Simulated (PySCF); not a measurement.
## NMR shielding calculation of C₃H₅Cl₃OSi

The run: NMR shielding calculation of C₃H₅Cl₃OSi. Method and program: GIAO KT2/pcSseg-1 NMR shielding, non-relativistic, IEF-PCM dimethylsulfoxide (PySCF 2.14.0).

The geometry comes from this level: GFN2-xTB. Figures and captions count atoms from 1; the log counts them from 0 in places.

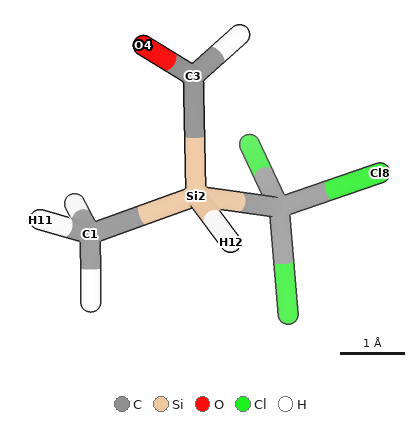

*The structure as given in the input (stick view, seen at a tilt; atoms are numbered from 1 in the order of the input).*

Bond lengths as drawn: C–Cl 1.77 to 1.78 Å, C–H 1.09 to 1.11 Å, C–O 1.20 Å, C–Si 1.89 to 1.95 Å and H–Si 1.46 Å.

The input:
```
{"job": {"xc": "KT2", "basis": "pcSseg-1", "solvent": "dimethylsulfoxide", "kind": "nmr", "pop": false}, "charge": 0, "multiplicity": 1}
C     -0.895787    -1.533935    -0.226190
Si     0.285032    -0.090501    -0.538589
C      1.854732    -0.220189     0.576166
O      2.579969    -1.178619     0.550644
C     -0.590724     1.547047     0.048313
Cl    -2.106463     1.816358    -0.828800
Cl    -0.950341     1.456866     1.787037
Cl     0.481105     2.937028    -0.233440
H     -1.756639    -1.488023    -0.887975
H     -1.263577    -1.529463     0.798224
H     -0.392347    -2.481403    -0.394026
H      0.665477     0.143898    -1.930078
H      2.085174     0.621423     1.260988
```

The first line tells a small driver script what to run in PySCF; the rest is the geometry in Å.

Launched with:
```bash
OMP_NUM_THREADS=1 python <driver script> task.json out
```

Log:
```
coarse grid: 13944 points
cycle   1  E = -1878.1450786324  dE =  8.902e-01  |g| = 9.791e-01  |ddm| = 3.508e+00
cycle   2  E = -1875.6577909124  dE =  2.487e+00  |g| = 2.859e+00  |ddm| = 7.205e+00
cycle   3  E = -1878.2724543043  dE = -2.615e+00  |g| = 5.153e-01  |ddm| = 7.079e+00
cycle   4  E = -1878.3347512596  dE = -6.230e-02  |g| = 1.561e-01  |ddm| = 6.610e-01
cycle   5  E = -1878.3388828300  dE = -4.132e-03  |g| = 9.384e-02  |ddm| = 2.115e-01
cycle   6  E = -1878.3409179073  dE = -2.035e-03  |g| = 2.500e-02  |ddm| = 1.058e-01
cycle   7  E = -1878.3410128852  dE = -9.498e-05  |g| = 1.589e-02  |ddm| = 3.038e-02
cycle   8  E = -1878.3410704756  dE = -5.759e-05  |g| = 2.566e-03  |ddm| = 1.389e-02
cycle   9  E = -1878.3410720531  dE = -1.577e-06  |g| = 7.997e-04  |ddm| = 3.479e-03
final grid: 118856 points
cycle  10  E = -1878.4293444048  dE = -1.776e-04  |g| = 3.388e-02  |ddm| = 4.939e-02
cycle  11  E = -1878.4289380362  dE =  4.064e-04  |g| = 4.984e-02  |ddm| = 6.382e-02
cycle  12  E = -1878.4294625388  dE = -5.245e-04  |g| = 1.466e-02  |ddm| = 5.097e-02
cycle  13  E = -1878.4295137273  dE = -5.119e-05  |g| = 3.441e-03  |ddm| = 1.604e-02
cycle  14  E = -1878.4295160852  dE = -2.358e-06  |g| = 1.377e-03  |ddm| = 3.651e-03
cycle  15  E = -1878.4295164661  dE = -3.809e-07  |g| = 2.268e-04  |ddm| = 9.418e-04
cycle  16  E = -1878.4295164781  dE = -1.204e-08  |g| = 3.408e-05  |ddm| = 2.090e-04
cycle  17  E = -1878.4295164784  dE = -2.519e-10  |g| = 1.284e-05  |ddm| = 4.242e-05
```

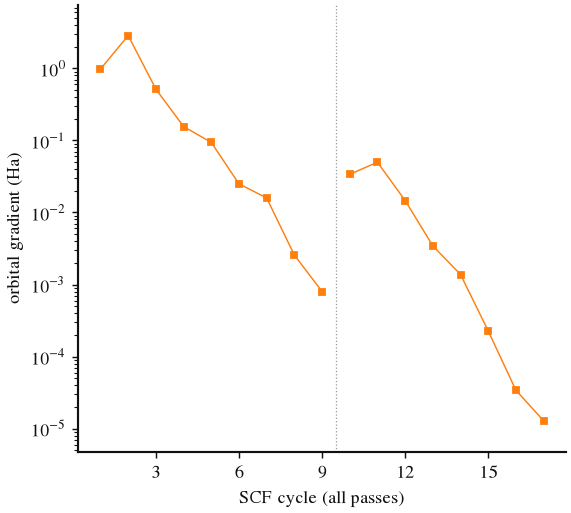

*Convergence of the self-consistent field: orbital gradient against the SCF cycle. The dotted line marks the change from a coarse to the final integration grid.*

The first 9 cycles use a coarse grid, the final grid takes over at cycle 10, and the field converges after 17 cycles in all.

```
converged SCF energy = -1878.4295164784

GIAO shielding tensors (ppm)
atom      isotropic    diamagn.    paramagn.     s11        s22        s33       span
  0 C      191.425     252.095     -60.670    182.002    194.966    197.307     15.305
  1 Si     385.110     881.228    -496.118    316.622    403.658    435.050    118.429
  2 C      -45.020     252.385    -297.405   -146.373    -70.711     82.023    228.396
  3 O     -473.446     398.589    -872.035  -1357.814   -468.126    405.602   1763.416
  4 C       67.383     250.643    -183.260     48.585     75.010     78.554     29.970
  5 Cl     485.936    1147.682    -661.747    132.679    426.918    898.210    765.532
  6 Cl     493.941    1148.226    -654.286    139.006    447.530    895.287    756.281
  7 Cl     479.124    1147.499    -668.375    129.348    414.683    893.342    763.994
  8 H       30.669      28.467       2.202     25.637     29.258     37.112     11.474
  9 H       30.774      29.484       1.290     25.739     30.187     36.395     10.656
 10 H       30.990      28.542       2.448     25.816     27.491     39.663     13.847
 11 H       26.965      27.611      -0.646     23.219     26.152     31.524      8.304
 12 H       19.729      27.487      -7.758     15.119     19.060     25.008      9.890
```

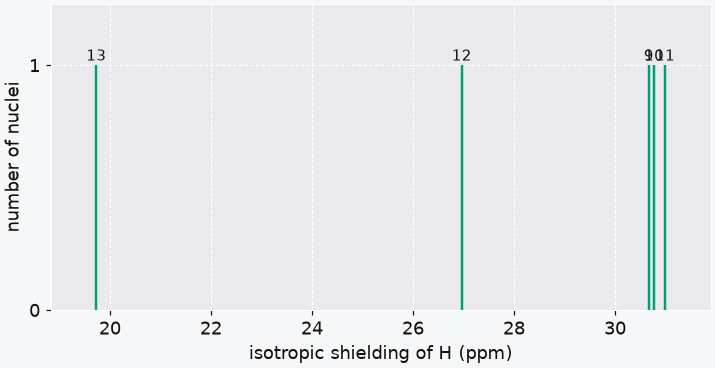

*Isotropic shieldings of the hydrogen nuclei in this fixed geometry, labelled by atom number; shielding grows to the right, so chemical shift grows to the left.*

The least shielded is H13 (19.7 ppm), the most shielded H11 (31.0 ppm).

Results in brief:

| quantity | value |
| --- | --- |
| outcome | converged |
| total energy | −1878.429516 hartree |
| HOMO | −5.86 eV |
| LUMO | −2.75 eV |
| dipole moment | 1.67 D |
| isotropic shielding, C | −45.0 to 191.4 ppm |
| isotropic shielding, Si | 385.1 ppm |
| isotropic shielding, O | −473.4 ppm |
| isotropic shielding, Cl | 479.1 to 493.9 ppm |
| isotropic shielding, H | 19.7 to 31.0 ppm |
| hardware | 1 CPU thread, shared host |
| wall time | 15 s |
| peak memory | 0.8 GiB |

Hardware: one thread of Intel Xeon 6975P-C. The machine was shared with other jobs.
